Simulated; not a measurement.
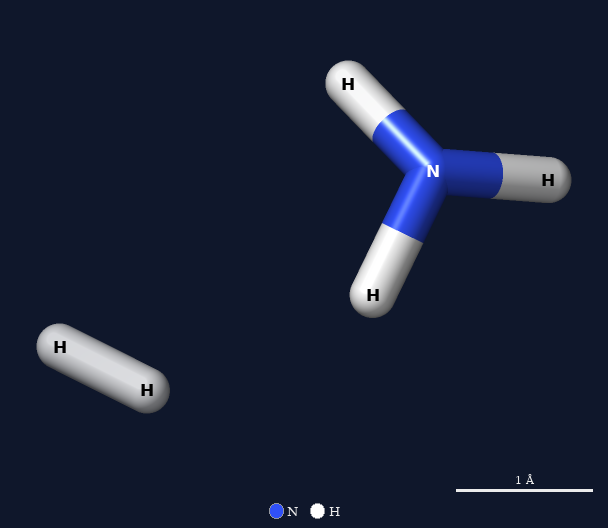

Starting geometry of the run.

Input:

```yaml
crystal:
  periodic: [false, false, false]
  atoms:
    - {symbol: N, position_ang: [0.132000, -0.165200, -1.288800]}
    - {symbol: H, position_ang: [-0.086400, -0.824700, -0.552100]}
    - {symbol: H, position_ang: [0.690000, 0.574900, -0.881200]}
    - {symbol: H, position_ang: [-0.739300, 0.244300, -1.604200]}
    - {symbol: H, position_ang: [0.239500, 0.279800, 2.401700]}
    - {symbol: H, position_ang: [-0.235800, -0.109100, 1.924600]}
basis:
  gaussian: {orbitals: def2-SVP}
hamiltonian: {xc: pbe, dispersion: d4}
relax: {f_tol: 0.03, max_steps: 250}
```

Command:

```sh
dft run in.yaml --threads 2 --pin off --events-out ev --progress --plain --max-ram 5222MiB
```

Result (its end):

```
462 factors; their error is unknown
mean field -1567.31138704 eV, -57.5976311119 hartree, gradient 2.2e-5 eV, S^2 0.000000; 1 other end points of the search recorded, 0 dependent functions left out
the calculation of the forces begins
reference -1567.31141331 eV, -57.5976320774 hartree; 6, 6 occupied and 33, 33 virtual orbitals, 462 factors
Total energy: -1567.33727728 eV, -57.5985825608 hartree
Atom 0 at     0.051614    -0.120507    -1.202636 Å, force     0.000170     0.005183     0.014204 eV/Å
Atom 1 at     0.098027    -1.017675    -0.700773 Å, force    -0.001063     0.001353    -0.002916 eV/Å
Atom 2 at     0.816756     0.447622    -0.813911 Å, force    -0.010371    -0.003175    -0.005470 eV/Å
Atom 3 at    -0.814617     0.329062    -0.875746 Å, force     0.011320    -0.002811    -0.003285 eV/Å
Atom 4 at    -0.091616     0.218755     2.179807 Å, force     0.000053    -0.000343    -0.007100 eV/Å
Atom 5 at    -0.060163     0.142743     1.413259 Å, force    -0.000109    -0.000207     0.004567 eV/Å
Dipole moment:    -0.012121     0.026149     0.265041 e Å
```

Cost: the run behind this (6 atoms in its input) took 2.5 s on 2 threads of Arm Neoverse V2. The host was shared with other jobs. The program was a development build.
